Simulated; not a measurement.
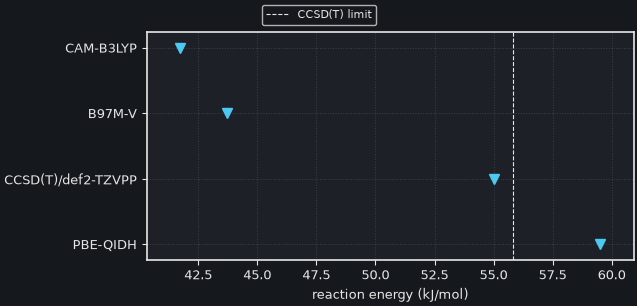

Electronic reaction energy of InSiH₄SOF ([F][In]([SH])[O][SiH3]) + HF (F) → InSiH₃OF₂ ([F][In]([F])[O][SiH3]) + H₂S (S) (SMILES in brackets) at several levels (functionals in def2-TZVPP unless a basis is named), isolated molecules at PBE0-D4 triple-zeta geometries, minima by their frequencies, no zero-point or thermal terms. The line is frozen-core CCSD(T) at the basis limit (MP2 extrapolated from triple and quadruple zeta, plus CCSD(T) less MP2 in a smaller set). PBE-QIDH holds a correlation term that converges slowly with the basis, so part of the distance to the limit is basis error. No dispersion term is added to CAM-B3LYP and PBE-QIDH. The distance of CCSD(T)/def2-TZVPP to the limit includes basis error. Core potentials past Kr.

Q: What range do the values span, the line included?

A: From 41.7 kJ/mol (CAM-B3LYP) to 59.5 kJ/mol (PBE-QIDH).

Q: Which level comes closest to the line (CCSD(T) limit), and which misses most?

A: Closest CCSD(T)/def2-TZVPP (55.0 kJ/mol), against 55.8 kJ/mol; farthest CAM-B3LYP (41.7 kJ/mol).

Note: outer-core shells are correlated without core-valence functions, which makes the correlated values less sure; spin-orbit coupling is left out, and with In it can shift these values; one conformer of each flexible molecule.
